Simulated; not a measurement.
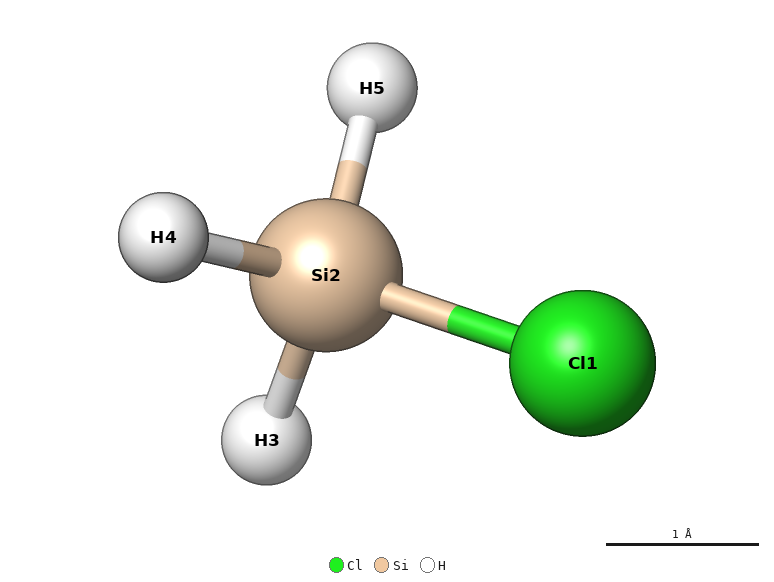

Atoms carry their numbers in the input. Computed geometry: PBE0-D4/def2-TZVP optimisation.

Give the bond lengths.

```json
{"bond": "Cl1–Si2", "length (Å)": "2.053"}
{"bond": "Si2–H3", "length (Å)": "1.481"}
{"bond": "Si2–H4", "length (Å)": "1.481"}
{"bond": "Si2–H5", "length (Å)": "1.481"}
```

The PBE0-D4/def2-TZVP relaxation behind this (5 atoms in its input) needed 0.85 s of wall time on 4 threads (processor not recorded). The program was a development build.
